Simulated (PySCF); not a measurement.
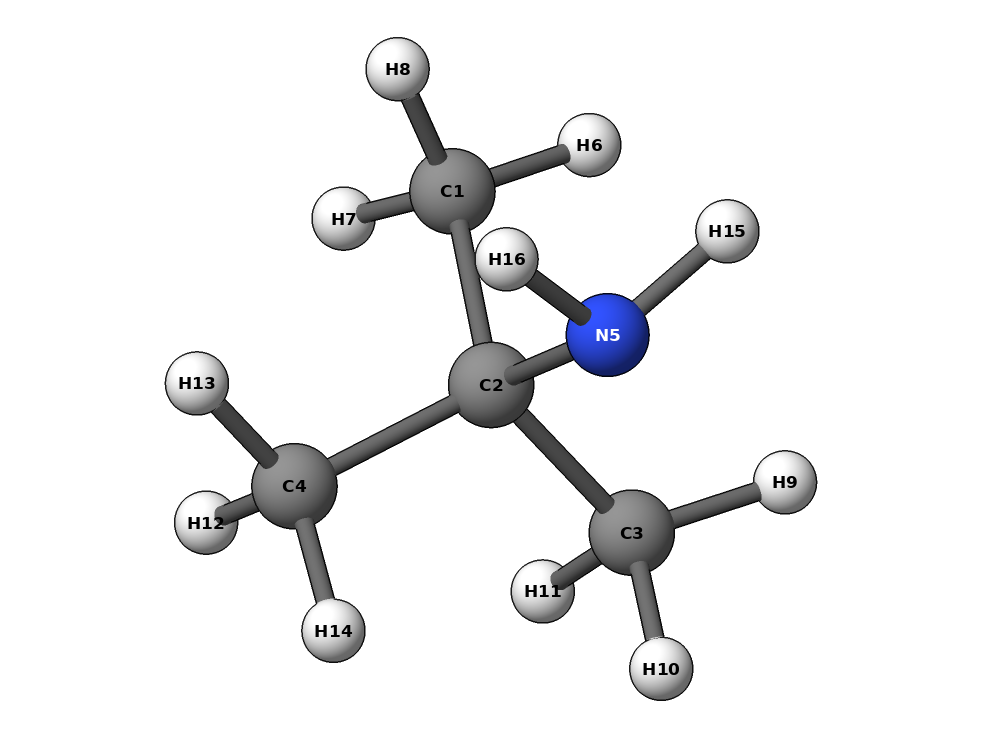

The questions are on isotropic NMR shieldings of the C atoms. Geometry: a frame of a GFN2-xTB molecular-dynamics simulation, not a minimum. Level of theory: GIAO PBE0/pcSseg-1 NMR shielding, non-relativistic, gas phase (PySCF 2.14.0).

Give the isotropic NMR shieldings of the C atoms atom by atom.

| atom | σ (ppm) |
| --- | --- |
| C1 | 154.8 |
| C2 | 135.7 |
| C3 | 153.5 |
| C4 | 155.7 |

Timing: the PBE0/pcSseg-1 NMR shielding run behind this (16 atoms in its input) took 10 s of wall time on one thread of Arm Neoverse V1, with a peak memory of 0.73 GiB. The host was shared with other jobs, which can slow a run.
